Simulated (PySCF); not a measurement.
# C7H13NSi: what the fields show

Input file:

```
{"job": {"kind": "nmr", "xc": "PBE0", "basis": "pcSseg-1"}, "charge": 0, "multiplicity": 1}
C      3.253326    -1.252850     0.528196
C      2.131904    -0.842463     0.615595
C      0.766337    -0.368964     0.695635
C     -0.208603    -1.342077     0.009848
Si    -1.750921    -0.281264    -0.317401
N     -2.953468    -0.638263     0.870587
C     -0.903026     1.358312     0.132890
C      0.593562     1.037813     0.086452
C      1.116697     1.099359    -1.344280
H      4.237869    -1.608615     0.461173
H      0.491078    -0.300882     1.755485
H     -0.383938    -2.206040     0.648360
H      0.233918    -1.715555    -0.912841
H     -2.191107    -0.336912    -1.723518
H     -3.700098     0.025380     1.001982
H     -3.330734    -1.572118     0.893451
H     -1.132670     2.190180    -0.529924
H     -1.182709     1.665686     1.141215
H      1.161848     1.756929     0.689120
H      1.023143     2.110321    -1.736793
H      2.165424     0.810746    -1.378169
H      0.551759     0.430663    -1.988700
```

Command:

```sh
OMP_NUM_THREADS=1 python probes_run.py task.json out
```

Geometry: GFN2-xTB.

All numbers below come from PBE0/pcSseg-1, SCF density, gas phase, non-relativistic (PySCF 2.14.0).

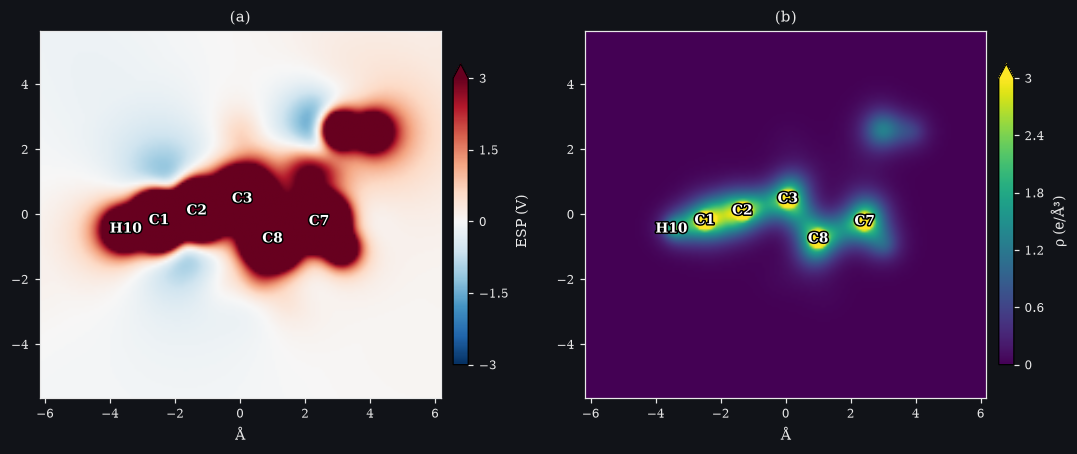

Figure 1. (a) molecular electrostatic potential; (b) total electron density on the plane of atoms C2, C3 and C8.

What does the map show?

- The plane passes through C and H nuclei.
- C–C (1.20 Å): ρ at the midpoint is about 2.7 e/Å³.
- C–H (1.05 Å): ρ is about 2.1 e/Å³ halfway.
- In this plane, outside the dense part of the molecule, the potential is most negative (−1.4 V) near N6, which lies off the plane.

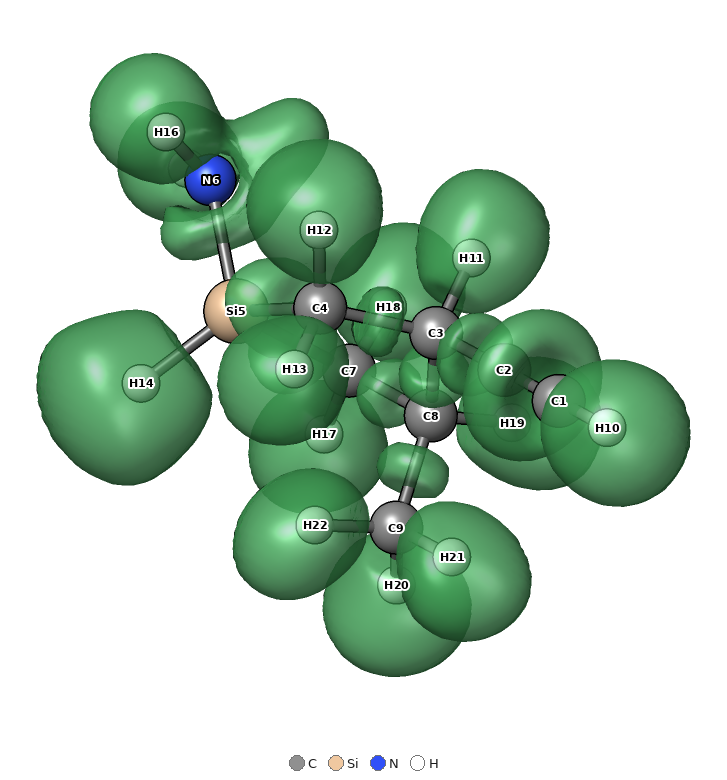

Figure 2. Isosurface of the ELF at 0.8 (green), seen at an oblique angle. Only the valence region is drawn (cores and ρ < 0.01 e/Å³ removed).

Identify the bonds, lone pairs and shells in this picture.

The surface consists of six regions between bonded C–C atoms (shared pairs), two regions between bonded C–Si atoms (shared pairs), eleven regions around hydrogen nuclei and one joined region spread over several atoms (H, N), in which their bonds and any lone pairs are merged.


C–C (1.20 Å): the ELF peaks at about 0.85 between the atoms: a multiple bond. Si–N (1.73 Å): the ELF peaks at about 0.90 between the atoms (a shared but strongly polarised pair).

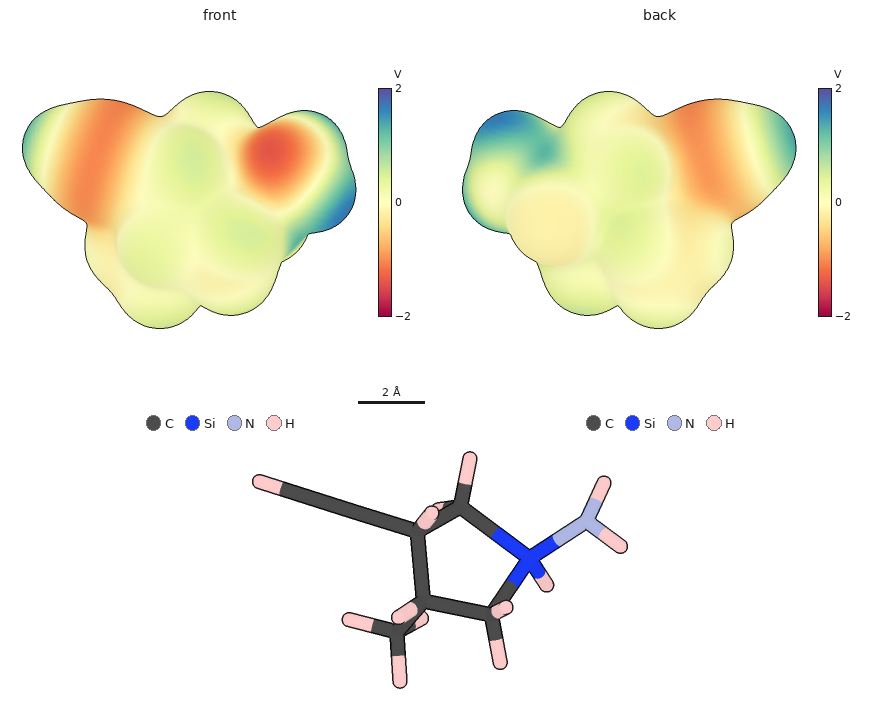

Figure 3. The molecular electrostatic potential painted on the density surface at 0.002 e/bohr³, seen from the front and from behind; the colour scale runs from red (negative) to blue (positive). The bare structure is drawn below in the same view.

Describe the electrostatic potential map.

The most negative region (about −1.3 V) lies over N6, the most positive (about +1.6 V) over H15 and H16. N6 is a likely acceptor of a hydrogen bond.

How polar is the molecule by this calculation?

Its dipole moment is 1.83 D.

Timing: the PBE0/pcSseg-1 NMR shielding run behind this (22 atoms in its input) took 53 s of wall time on one thread of Arm Neoverse V2, with a peak memory of 1 GiB. The host was shared, so the time is rough.
